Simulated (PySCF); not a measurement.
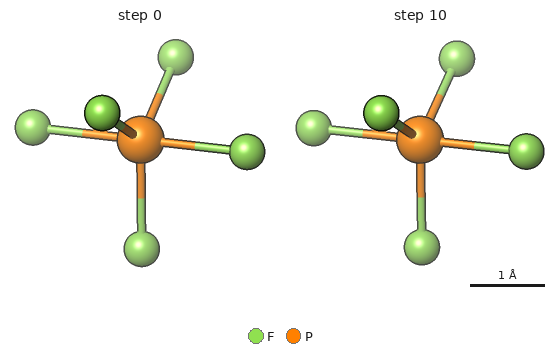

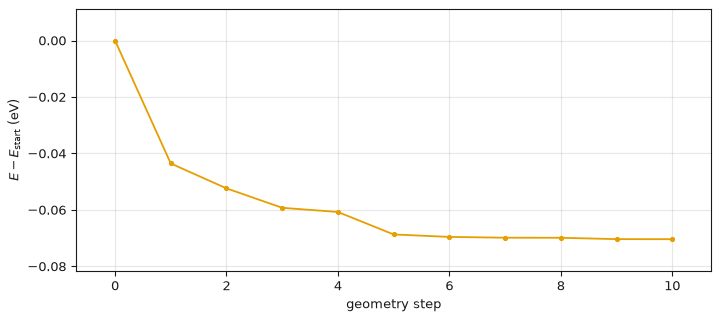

First and last geometry of a relaxation of PF5, with the history of the run. A ball-and-stick model, seen from a free direction.

The start comes from GFN2-xTB. Its atoms were then displaced at random by about 0.01 Å.

Method: PySCF 2.14.0, density-fitted response routines, PBE0-D3(BJ)/def2-TZVP geometry optimisation, gas phase. 

What do the curves and the structures tell?

It converged. The largest move after the best rigid fit is that of an F atom, 0.036 Å. By element the largest moves are F 0.036 Å, P 0.009 Å. Near-neighbour distances that change, for instance: F–P 1.613 → 1.579 Å, F–P 1.567 → 1.542 Å, F–P 1.586 → 1.579 Å. After 10 geometry steps the energy has fallen by 0.070 eV.

The PBE0-D3(BJ)/def2-TZVP geometry optimisation behind this (6 atoms in its input) took 1.7 min of wall time on 2 threads of AMD EPYC 7R43, with a peak memory of 0.79 GiB. The host was shared, so the time is rough.
